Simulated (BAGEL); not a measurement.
# BGeNH6 (SMILES B[NH][GeH3]) at HF/3-21G (density fitting with qzvpp-jkfit)

Aim: the energy change on altering one bond length of BGeNH6 at HF/3-21G (density fitting with qzvpp-jkfit), from 2 runs. 

The calculation is run with BAGEL 1.2.2.

6 further runs of the same task are left out: 4 that didn't finish, 2 set aside as unsound or not needed.

## Step 1: The system as given

The species is BGeNH6 (9 atoms), meant as a singlet with charge 0. As SMILES, `B[NH][GeH3]`. The shape is that of a PBE0-D4/def2-TZVP optimisation.

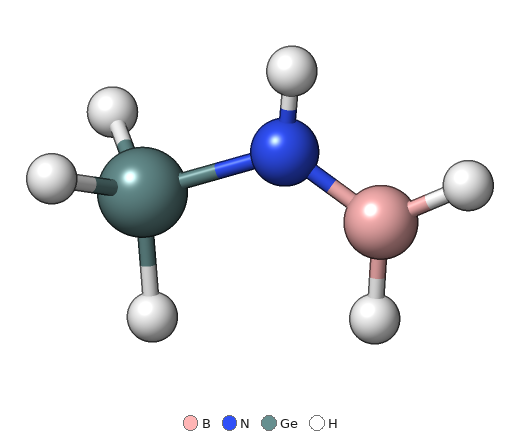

The structure, seen from a chosen angle (boron pink, nitrogen blue, germanium teal, hydrogen white).

## Step 2: The energy at HF/3-21G (density fitting with qzvpp-jkfit)

Contents of calc.json:

```json
{ "bagel" : [

{
  "title" : "molecule",
  "basis" : "3-21g",
  "df_basis" : "qzvpp-jkfit",
  "angstrom" : "true",
  "geometry" : [
    { "atom" : "B", "xyz" : [      -0.874000,       0.629500,      -1.162900 ] },
    { "atom" : "N", "xyz" : [      -0.023300,       0.687100,      -0.062700 ] },
    { "atom" : "Ge", "xyz" : [       0.665200,      -0.761400,       0.866600 ] },
    { "atom" : "H", "xyz" : [      -1.217900,      -0.440700,      -1.581000 ] },
    { "atom" : "H", "xyz" : [      -1.249100,       1.647000,      -1.674800 ] },
    { "atom" : "H", "xyz" : [       0.253900,       1.598400,       0.272500 ] },
    { "atom" : "H", "xyz" : [       2.201600,      -0.714800,       0.804900 ] },
    { "atom" : "H", "xyz" : [       0.114900,      -2.015200,       0.184600 ] },
    { "atom" : "H", "xyz" : [       0.217300,      -0.676000,       2.335700 ] }
  ]
},

{
  "title" : "hf"
},

{
  "title" : "print",
  "file" : "orbitals.molden",
  "orbitals" : "true"
}

]}
```

Run with:

```sh
BAGEL_NUM_THREADS=1 BAGEL calc.json > calc.out
```

The program printed:

```text
* using 1 threads per process

  ===============================================================
  ===============================================================

  *** Geometry ***

  { "atom" : "B", "xyz" : [     -1.651621,      1.189583,     -2.197563 ] },
  { "atom" : "N", "xyz" : [     -0.044031,      1.298431,     -0.118486 ] },
  { "atom" : "Ge", "xyz" : [      1.257046,     -1.438837,      1.637637 ] },
  { "atom" : "H", "xyz" : [     -2.301497,     -0.832802,     -2.987657 ] },
  { "atom" : "H", "xyz" : [     -2.360457,      3.112379,     -3.164913 ] },
  { "atom" : "H", "xyz" : [      0.479801,      3.020538,      0.514950 ] },
  { "atom" : "H", "xyz" : [      4.160421,     -1.350776,      1.521041 ] },
  { "atom" : "H", "xyz" : [      0.217130,     -3.808176,      0.348843 ] },
  { "atom" : "H", "xyz" : [      0.410637,     -1.277455,      4.413833 ] },

  Number of auxiliary basis functions:      526

  Since a DF basis is specified, we compute 2- and 3-index integrals:
    o Being stored without compression. Storage requirement is 0.011 GB

  Number of basis functions:       52
  Number of electrons      :       50

    * METHOD: MOLECULE                             0.19

  *** RHF ***

  === Nuclear Repulsion ===
   177.5345121655

      * DIIS with orbital gradients will be used.

  === RHF iteration (3-21g) ===
      0      -2147.45616748          0.02077879           0.04
      1      -2147.52199091          0.01202750           0.04
      2      -2147.54667866          0.00153595           0.04
      3      -2147.54740887          0.00013165           0.04
      4      -2147.54741772          0.00003076           0.04
      5      -2147.54741828          0.00000610           0.04
      6      -2147.54741830          0.00000157           0.04
      7      -2147.54741830          0.00000025           0.04
      8      -2147.54741830          0.00000011           0.04
      9      -2147.54741830          0.00000004           0.08
     10      -2147.54741830          0.00000001           0.04
     11      -2147.54741830          0.00000000           0.04
    * SCF iteration converged.

    * Permanent dipole moment:
           (   -0.442563,    -0.056565,    -0.572096) a.u.

    * METHOD: HF                                   0.65

    * METHOD: PRINT                                0.01

  ===============================================================
```

It took 1.1 s on 1 thread of Arm Neoverse V2, shared host; peak memory 0.087 GiB.

## Step 3: The distorted shape, same level

Contents of input.json:

```json
{ "bagel": [

{
  "title": "molecule",
  "basis": "3-21g",
  "df_basis": "qzvpp-jkfit",
  "angstrom": true,
  "geometry": [
    { "atom": "B", "xyz": [   -0.686444,    0.120733,   -0.906941 ] },
    { "atom": "N", "xyz": [    0.164256,    0.178333,    0.193259 ] },
    { "atom": "Ge", "xyz": [    0.852756,   -1.270167,    1.122559 ] },
    { "atom": "H", "xyz": [   -1.030344,   -0.949467,   -1.325041 ] },
    { "atom": "H", "xyz": [   -1.249100,    1.647000,   -1.674800 ] },
    { "atom": "H", "xyz": [    0.441456,    1.089633,    0.528459 ] },
    { "atom": "H", "xyz": [    2.389156,   -1.223567,    1.060859 ] },
    { "atom": "H", "xyz": [    0.302456,   -2.523967,    0.440559 ] },
    { "atom": "H", "xyz": [    0.404856,   -1.184767,    2.591659 ] }
  ]
},
{
  "title": "hf",
  "charge": 0
},
{
  "title": "print",
  "file": "orbitals.molden",
  "orbitals": true
}

]}
```

Run with:

```sh
BAGEL_NUM_THREADS=1 BAGEL input.json > input.out
```

The program printed:

```text
* using 1 threads per process

  ===============================================================
  ===============================================================

  *** Geometry ***

  { "atom" : "B", "xyz" : [     -1.297191,      0.228152,     -1.713870 ] },
  { "atom" : "N", "xyz" : [      0.310399,      0.337001,      0.365207 ] },
  { "atom" : "Ge", "xyz" : [      1.611475,     -2.400268,      2.121329 ] },
  { "atom" : "H", "xyz" : [     -1.947068,     -1.794233,     -2.503965 ] },
  { "atom" : "H", "xyz" : [     -2.360457,      3.112379,     -3.164913 ] },
  { "atom" : "H", "xyz" : [      0.834231,      2.059108,      0.998643 ] },
  { "atom" : "H", "xyz" : [      4.514851,     -2.312207,      2.004733 ] },
  { "atom" : "H", "xyz" : [      0.571559,     -4.769606,      0.832536 ] },
  { "atom" : "H", "xyz" : [      0.765067,     -2.238885,      4.897526 ] },

  Number of auxiliary basis functions:      526

  Since a DF basis is specified, we compute 2- and 3-index integrals:
    o Being stored without compression. Storage requirement is 0.011 GB

  Number of basis functions:       52
  Number of electrons      :       50

    * METHOD: MOLECULE                             0.20

  *** RHF ***

  === Nuclear Repulsion ===
   175.8435223398

      * DIIS with orbital gradients will be used.

  === RHF iteration (3-21g) ===
      0      -2147.38404122          0.02057496           0.04
      1      -2147.45156119          0.01195603           0.04
      2      -2147.47581974          0.00165196           0.04
      3      -2147.47676739          0.00016218           0.04
      4      -2147.47678067          0.00003927           0.04
      5      -2147.47678148          0.00000936           0.04
      6      -2147.47678153          0.00000306           0.04
      7      -2147.47678153          0.00000074           0.04
      8      -2147.47678153          0.00000024           0.04
      9      -2147.47678153          0.00000009           0.04
     10      -2147.47678153          0.00000002           0.04
     11      -2147.47678153          0.00000000           0.04
    * SCF iteration converged.

    * Permanent dipole moment:
           (   -0.644272,     0.368528,    -0.844227) a.u.

    * METHOD: HF                                   0.60

    * METHOD: PRINT                                0.01

  ===============================================================
```

Wall time 1.1 s (1 thread of Arm Neoverse V2, shared host); peak memory 0.089 GiB.

## Step 4: Results

Level: HF/3-21G (density fitting with qzvpp-jkfit).

| quantity | value |
| --- | --- |
| first shape: total energy | -2147.54742 Eh |
| first shape: dipole moment | 1.84 D |
| first shape: HOMO energy | -11.28 eV |
| first shape: LUMO energy | 4.12 eV |
| first shape: HOMO–LUMO gap | 15.40 eV |
| distorted shape: total energy | -2147.47678 Eh |
| distorted shape: dipole moment | 2.86 D |
| distorted shape: HOMO energy | -10.03 eV |
| distorted shape: LUMO energy | 3.86 eV |
| distorted shape: HOMO–LUMO gap | 13.89 eV |
| energy change with the B1–H5 bond stretched from 1.199 to 1.799 Å | 1.922 eV |

**Reading.** With the B1–H5 bond stretched from 1.199 to 1.799 Å the energy rises by 1.92 eV (185 kJ/mol). The first shape isn't relaxed at this level, so the change isn't measured from a minimum.
